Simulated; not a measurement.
# Bands of tetragonal AgI monolayer along high-symmetry lines

Tetragonal AgI monolayer; a = 4.325 Å in the plane. These bands were taken from a PBE calculation by the program (a plane-wave cutoff of 420 eV and 10 × 10 × 1 k-points). Zero is the top of the valence band.

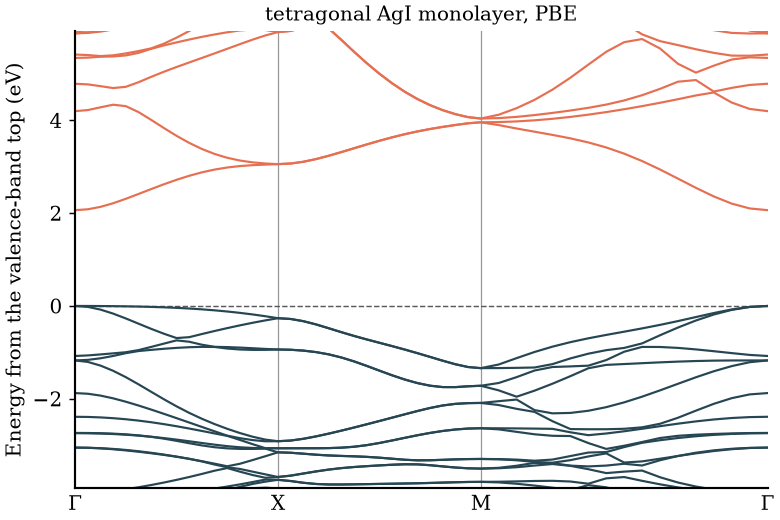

## Questions

1. Where on the path is the highest filled state?
2. Where does the lowest empty state lie?
3. Is the gap on this path direct, and how large is it?

## Answers

1. At Γ.
2. At Γ.
3. Direct, 2.06 eV.

Gaps from PBE tend to fall short of measured ones, often by a third or more. Spin–orbit coupling is left out.

Run time: 33 s on 2 threads of Intel Xeon Platinum 8375C at 2.90GHz (Ice Lake), shared host (SCF, bands and DOS, PBE-D3(BJ), AgI, 4 atoms, k-mesh 10×10×1, cutoff 420 eV).
